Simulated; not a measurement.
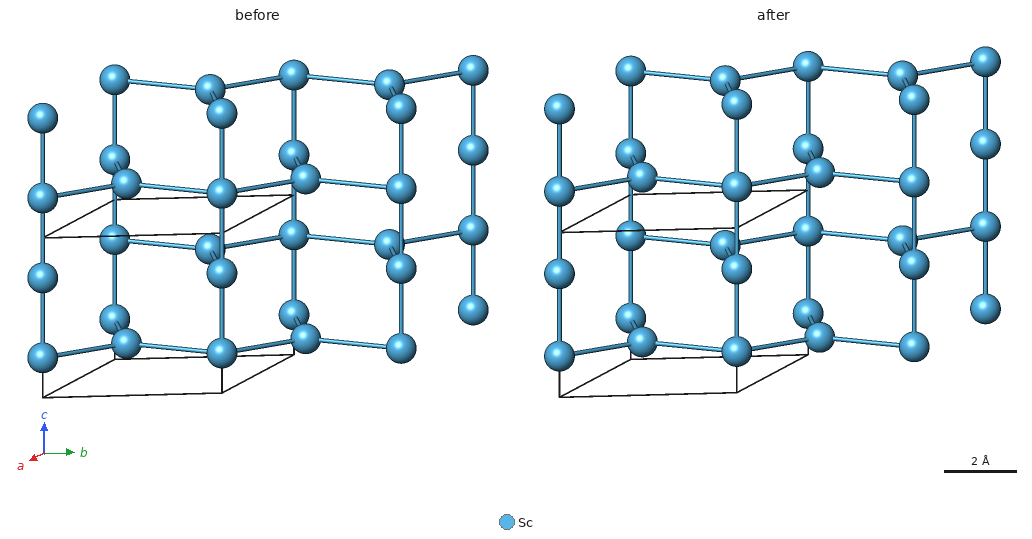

The structure of crystalline Sc (built on the graphite_194 type) (coarse preliminary run) before (left) and after (right) a relaxation, at one scale.

The picture is a ball-and-stick view of the cell of the calculation, repeated 1 × 2 × 2 with one cell outlined, seen slightly off an axis.

Case: graphite type (P6_3/mmc, No. 194).

All numbers below come from DFT PBEsol, scalar-relativistic, plane waves, PAW.

Input
```yaml
crystal:
  lattice:
    - [5.0616210368, 0.0, 0.0]
    - [-2.5308105184, 4.3834924022, 0.0]
    - [0.0, 0.0, 4.6084771378]
  atoms:
    - { symbol: Sc, position: [0.0, 0.0, 0.25] }
    - { symbol: Sc, position: [0.0, 0.0, 0.75] }
    - { symbol: Sc, position: [0.3333333333, 0.6666666667, 0.75] }
    - { symbol: Sc, position: [0.6666666667, 0.3333333333, 0.25] }
basis:
  ecutwfc: 420
kpoints:
  mp_grid: { grid: [6, 6, 4] }
hamiltonian:
  xc: pbesol
scf:
  occupations: { method: gaussian, width: 0.1 }
  lower_state_search: "off"
output:
  forces: true
  stress: true
  eigenvalues: true
relax:
  adjacent_minimum: "off"
  f_tol: 0.04
  max_steps: 70
  cell: { stress_tol: 0.4 }
```

Question: Describe what moved and what it gained.

Answer: The atoms keep their places relative to the cell (all moves are under 0.005 Å). The drawn cell changes as follows: a = b 5.062 → 5.008 Å (−1.1 %), c 4.608 → 4.752 Å (+3.1 %); the volume changes by +1.0 %. Some distances before and after: Sc1–Sc2 2.304 → 2.376 Å, Sc1–Sc4 2.922 → 2.892 Å. The space group stays P6_3/mmc (No. 194). The energy falls by 35.3 meV per cell of the calculation in 2 accepted moves (3 points after the start). All forces vanish by symmetry, so only the cell relaxes. The pressure goes from 0.29 to 0.05 GPa. At 1 point the geometry stayed and the basis and grid were re-selected for the new cell (energy shift of 0.1 meV per cell of the calculation at most each time). The run took roughly 9 core-seconds on a shared host.
